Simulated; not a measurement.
Consider Ti2NCl2 MXene bilayer, AA.

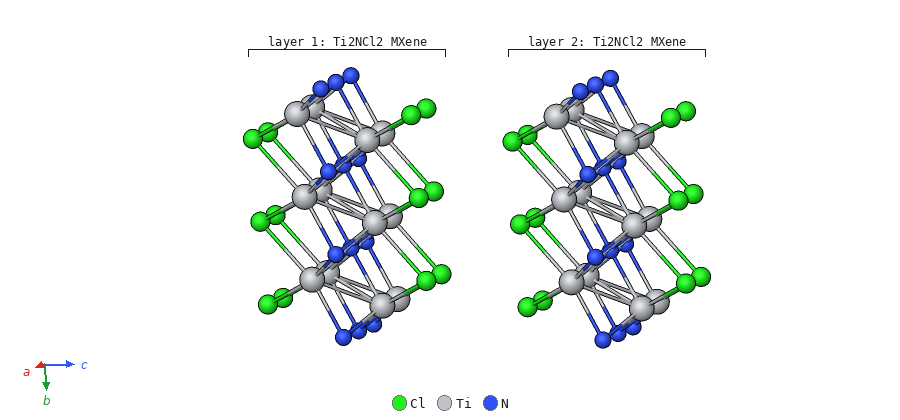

The structure (chlorine green, titanium light grey, nitrogen blue). 2×3×1 cells are drawn. Some periodic images of atoms are drawn too.

The cell holds 10 atoms: 4 Cl, 4 Ti and 2 N. Its edges and angles: a = 3.199 Å, b = 3.199 Å, c = 31.816 Å, α = 90.0°, β = 90.0°, γ = 120.0°. Regions: layer 1: Ti2NCl2 MXene, 5 atoms (2 Cl, 2 Ti and 1 N); layer 2: Ti2NCl2 MXene, 5 atoms (2 Cl, 2 Ti and 1 N). Vacuum lies along c.

```xyz
10
Lattice="3.1992 0.0000 0.0000 -1.5996 2.7706 0.0000 0.0000 0.0000 31.8158" Properties=species:S:1:pos:R:3
Cl    0.0000    1.8470    9.0000
Ti    1.5996    0.9235   10.6798
N     0.0000    0.0000   11.6951
Ti    0.0000    1.8470   12.7124
Cl    1.5996    0.9235   14.3849
Cl    0.0000    1.8470   17.4309
Ti    1.5996    0.9235   19.1034
N     0.0000    0.0000   20.1207
Ti    0.0000    1.8470   21.1360
Cl    1.5996    0.9235   22.8158
```

Method: plane-wave DFT, PBE-D3(BJ), built-in PAW (set soft_1); PAW set soft_1. Run with cutoff 420 eV, 18×18×1 k-mesh, smearing width 0.02585 eV, 2 layers, stack Ti2NCl2 MXene bilayer (AA), PAW set soft 1. This run has no spin polarisation, although Ti can carry a moment. The main runs have no spin polarisation; a magnetic state could lie lower and would change these results.

Q: Predict the electronic bands.

An even count of 86 valence electrons could fill 43 bands, but bands overlap in energy here, so the system is a metal. Of the bands kept, 3 cross the Fermi level on this path.

The electronic bands at the labelled points (eV, zero at the Fermi level):

| point | band 41 | band 42 | band 43 | band 44 | band 45 | band 46 | band 47 | band 48 |
| --- | --- | --- | --- | --- | --- | --- | --- | --- |
| Γ | -0.74 | -0.74 | -0.74 | -0.74 | 0.41 | 0.43 | 1.22 | 1.22 |
| M | -2.20 | -2.17 | 1.06 | 1.06 | 1.22 | 1.24 | 1.73 | 1.74 |
| K | -0.06 | -0.06 | -0.05 | -0.04 | -0.04 | 0.04 | 1.79 | 1.82 |
| Γ | -0.74 | -0.74 | -0.74 | -0.74 | 0.41 | 0.43 | 1.22 | 1.22 |

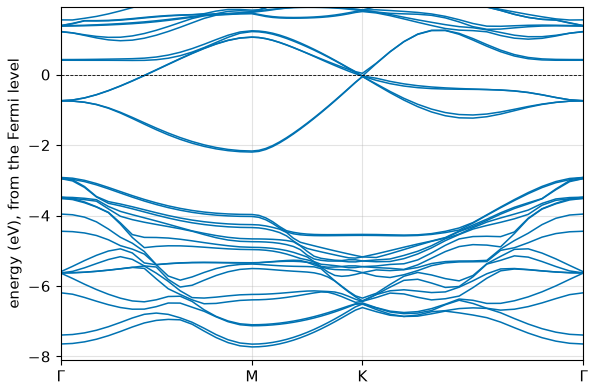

Electronic bands along the path.

Wall times in the study that this comes from, which may hold more runs than are used here (PBE-D3(BJ), Ti2NCl2, 10 atoms, cutoff 420 eV), all on 4 threads of Arm Neoverse V1, shared host:

| run | k-mesh | runs | wall time |
| --- | --- | --- | --- |
| cell relaxation | 12×12×1 | 1 | 1.8 min |
| SCF, bands and DOS | 18×18×1 | 2 | 59 to 62 s each |
| SCF and bands | 18×18×1 | 4 | 39 to 41 s each |
| SCF and bands (altered settings) | 18×18×1 | 1 | 41 s |

[Logs are printed without paths, hosts, clocks, repeated set-up lines and the standing remarks that a program may print on its own settings, such as how far it seeks lower states.]

[Hosts, paths, dates, database ids (printed as entryN), source tags and the programs' standing remarks are cut or masked in the printed files.]

[Maps of the electrostatic potential energy from the program leave out the sawtooth potential of an applied field or a dipole correction, so their vacuum need not be flat; planar profiles and work functions include it.]
